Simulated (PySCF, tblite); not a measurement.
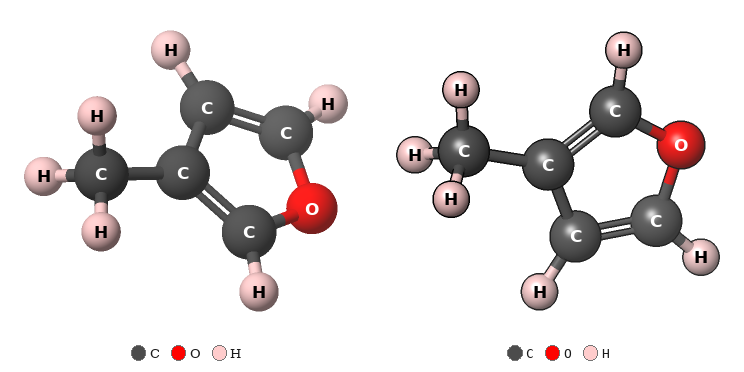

Two views of one molecule.

The geometry was computed by an optimisation with GFN2-xTB. A GFN2-xTB frequency run at this geometry shows a minimum.

What does the picture show?

It has 12 atoms: 5 carbon, 6 hydrogen and 1 oxygen (C5H6O). SMILES: `Cc1ccoc1`. Independent rings (smallest set): 1 of 5 members, 1 of them aromatic. Coordination: 1 C tetrahedral; 4 C trigonal planar; 1 O bent.

The parts below concern this one geometry. Atoms keep their numbers from picture to picture.

### Shape

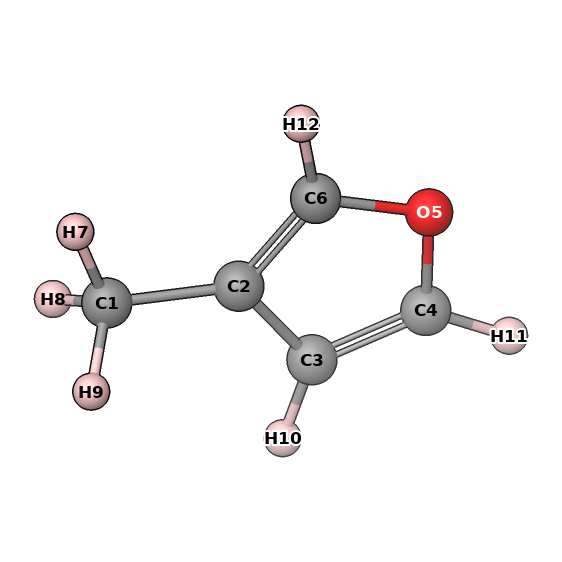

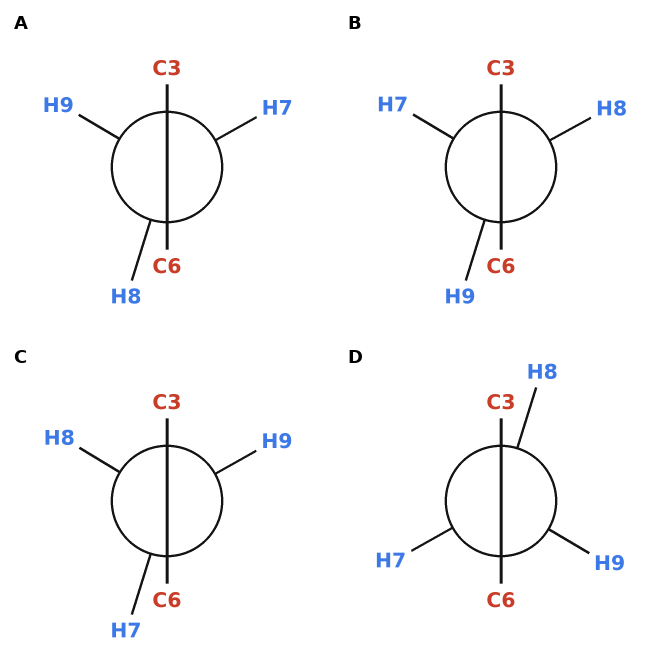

Distant atoms are faded towards the background colour. Bonds that would overlap in a projection are set slightly apart. A GFN2-xTB frequency run at this geometry shows a minimum.

Which Newman projection shows the view along C2–C1, with C2 in front?

Answer. C. The torsion angle C3–C2–C1–H7 is −179°, antiperiplanar (anti).

### Quadrupole coupling

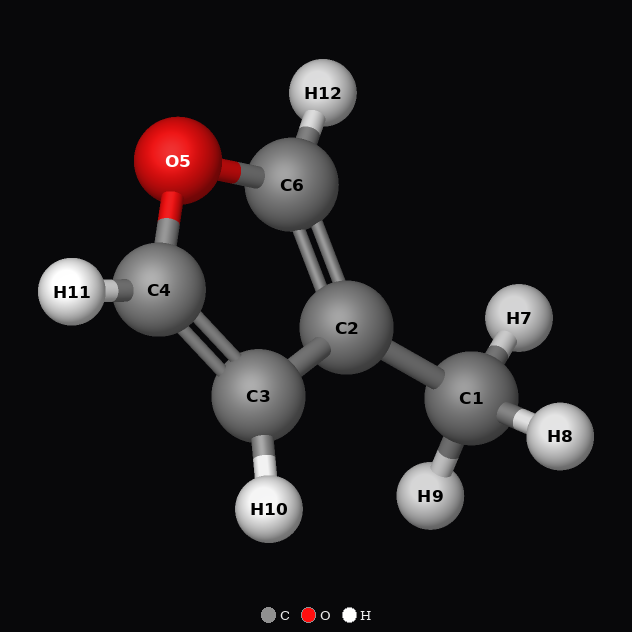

A GFN2-xTB frequency run at this geometry shows a minimum. Electric field gradients from the ground-state density, B3LYP/pcJ-1 (PySCF 2.14.0), non-relativistic apart from any core potentials.

Give the largest field-gradient component, the quadrupole coupling constant and the asymmetry for 17O at O5 (Q = −25.6 mb), 2H at H7 (Q = 2.86 mb), 2H at H8 (Q = 2.86 mb), 2H at H10 (Q = 2.86 mb), 2H at H11 (Q = 2.86 mb).

| atom | V_zz (a.u.) | e²qQ/h (MHz) | η |
| --- | --- | --- | --- |
| O5 | 1.422 | −8.55 | 0.01 |
| H7 | 0.305 | 0.205 | 0.04 |
| H8 | 0.301 | 0.202 | 0.03 |
| H10 | 0.340 | 0.228 | 0.07 |
| H11 | 0.331 | 0.222 | 0.12 |

### NMR shielding

The questions are on isotropic NMR shieldings of the C atoms. A GFN2-xTB frequency run at this geometry shows a minimum. Method: GIAO PBE0/pcSseg-1 NMR shielding, non-relativistic, gas phase (PySCF 2.14.0).

List the isotropic NMR shieldings of the C atoms.

| atom | σ (ppm) |
| --- | --- |
| C1 | 174.7 |
| C2 | 59.2 |
| C3 | 68.2 |
| C4 | 38.8 |
| C6 | 43.0 |

### Ring current

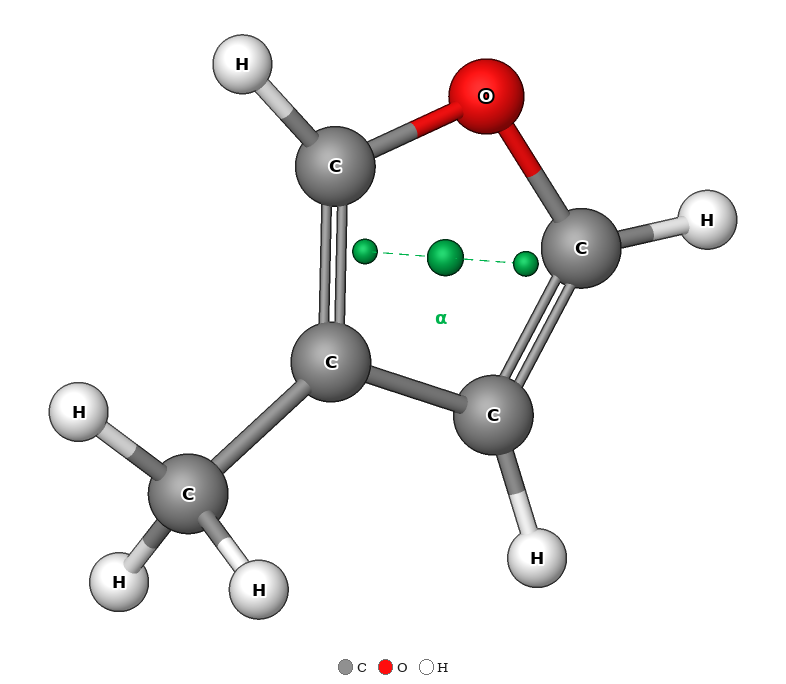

The small points mark where nucleus-independent chemical shifts (NICS) were computed: at the centre of each lettered ring and 1 Å above and below it. A GFN2-xTB frequency run at this geometry shows a minimum. Method: GIAO PBE0/pcSseg-1 NMR shielding, non-relativistic, gas phase (PySCF 2.14.0).

Give NICS(0), NICS(1) and the out-of-plane component NICS(1)zz for each ring (means of the two sides).

| ring | members | NICS(0) | NICS(1) | NICS(1)zz |
| --- | --- | --- | --- | --- |
| α | C4O | −11.9 | −10.3 | −26.4 |

Values in ppm.

What do the values say about the ring currents?

Answer. Ring α: diatropic, as in an aromatic ring. NICS is one index among several.

Wall time of the runs with 12 atoms in the input, where recorded: PBE0/pcSseg-1 NMR shielding, 14 s; B3LYP/pcJ-1 indirect spin-spin coupling, 27 s. They ran on one thread (processor not recorded). The times give a sense of scale, and aren't a controlled comparison.
